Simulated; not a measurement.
# V_Li in LiF: formation energy and charge states

A Li vacancy (V_Li) in LiF (Fm3̄m), in a supercell of 64 atoms, by r²SCAN. Formation energies are given under F-rich conditions. The solid line is the lowest formation energy, dotted lines continue each charge state, and the slope is the charge.

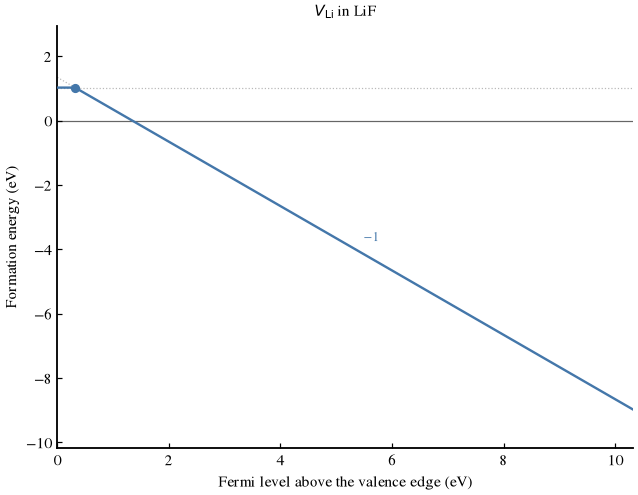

## Questions

1. Which charge state is the lowest with the Fermi level 6.2 eV above the valence edge, and what does the defect cost there?
2. Where is the level ε(0/−1)?
3. Does it act as a donor or an acceptor when the Fermi level is in the middle of the gap?

## Answers

1. −1, at −4.86 eV.
2. 0.32 eV above the valence edge, which is 10.01 eV below the conduction edge.
3. As an acceptor: it is negatively charged.

Where a line runs below zero the crystal would take up the defect until the Fermi level has moved. Charge states from 0 to −1 were run. Charged states carry corrections for the periodic images and the potential's zero, of up to 0.39 eV. The gap is 10.33 eV in r²SCAN, as a rule still less than the measured one. Compounds other than the host aren't considered in these limits.

Values given without a source come from calculations.

Wall times in the study that this comes from, which may hold more runs than are used here, all on 4 threads of Arm Neoverse V2, shared host:

| run | level | formula | atoms | charge | k-mesh | cutoff | wall time |
| --- | --- | --- | --- | --- | --- | --- | --- |
| relaxation of atoms | r2SCAN, spin-polarised | Li31F32 | 63 | 0 | 1×1×1 | 500 eV | 1.9 min |
| relaxation of atoms | r2SCAN | Li31F32 | 63 | -1 | 1×1×1 | 500 eV | 27 s |
| SCF | r2SCAN | LiF | 8 | 0 | 2×2×2 | 500 eV | 0.47 s |
| SCF and fields at the nuclei, from a saved state | r2SCAN, spin-polarised | Li31F32 | 63 | 0 | 1×1×1 | 500 eV | 20 s |
| SCF, from a saved state | r2SCAN | Li31F32 | 63 | -1 | 1×1×1 | 500 eV | 3.9 s |
| SCF, from a saved state | r2SCAN, spin-polarised | Li31F32 | 63 | 0 | 1×1×1 | 500 eV | 24 s |
| SCF and bands | r2SCAN | LiF | 8 | 0 | 2×2×2 | 500 eV | 2.2 s |
| place-levels (post-processing) | r2SCAN | Li31F32 | 63 | 0 | – | – | 0.19 s |

Each time is that of one step. Some steps read the files of earlier runs, which need not all be listed here.
